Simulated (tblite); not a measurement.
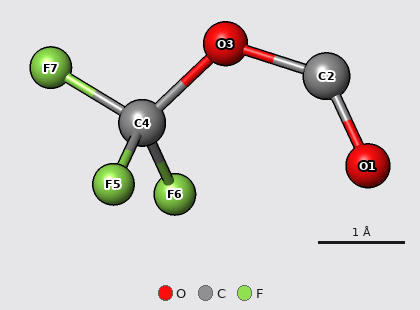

**Figure 1.** The input geometry (ball-and-stick view, seen at a tilt; atoms are numbered from 1 in the order of the input).

**Frequency calculation of C$_{2}$F$_{3}$O$_{2}$**

The run: frequency calculation of C$_{2}$F$_{3}$O$_{2}$, multiplicity 2. Method and program: GFN2-xTB harmonic vibrations, gas phase (tblite 0.8.0).

It belongs to a series of runs on one base structure; here: X = H replaced by OCF3.

The input
```
{"job": {"kind": "ir", "xc": "GFN2-xTB", "basis": "xTB"}, "charge": 0, "multiplicity": 2}
O      1.428704    -1.617686     0.067116
C      1.585509    -0.455848    -0.080180
O      0.766757     0.576828    -0.132871
C     -0.596541     0.407193    -0.002280
F     -0.919498    -0.126483     1.167164
F     -1.091808    -0.371107    -0.953976
F     -1.169789     1.592007    -0.092051
```

The first line tells a small driver script what to run in tblite; the rest is the geometry in Å.

Run on 1 CPU thread, shared host.

Launched with:
```bash
OMP_NUM_THREADS=1 python <driver script> task.json out
```

What the program printed
```
mode    cm-1     km/mol
  1      45.7      0.83
  2     134.0      1.28
  3     283.0      0.98
  4     332.1      0.48
  5     420.3      0.25
  6     494.3     14.06
  7     526.2     51.48
  8     569.2     34.91
  9     728.6      1.30
 10     827.8     20.67
 11     989.1    435.50
 12    1109.7    456.53
 13    1118.0    104.91
 14    1149.4    384.70
 15    1913.2    393.09
```

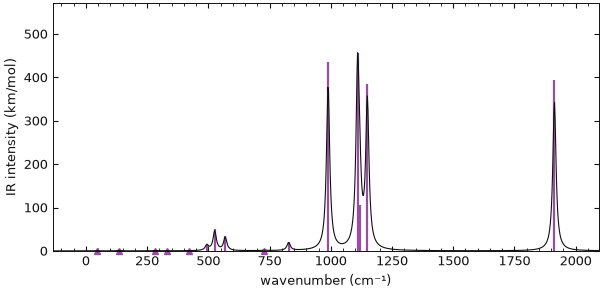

**Figure 2.** Harmonic infrared spectrum, unscaled: sticks (degenerate modes added up, dark ones marked on the axis) with a Lorentzian envelope of 16 cm⁻¹ full width, scaled to the tallest stick. 15 modes from 46 to 1913 cm⁻¹, none imaginary. The strongest line is at 1110 cm⁻¹ (457 km/mol). All modes, in cm⁻¹ (km/mol): 46 (0.8), 134 (1.3), 283 (1.0), 332 (0.5), 420 (0.2), 494 (14.1), 526 (51), 569 (35), 729 (1.3), 828 (21), 989 (436), 1110 (457), 1118 (105), 1149 (385), 1913 (393).

Key numbers

```tsv
quantity	value
outcome	converged
total energy	−722.1098 eV
zero-point energy	15.2110 kcal/mol
peak memory	0.16 GiB
```

Timing: the GFN2-xTB harmonic vibrations run behind this (7 atoms in its input) took 0.13 s (wall time) on one thread of Arm Neoverse V1. The machine was shared with other jobs.
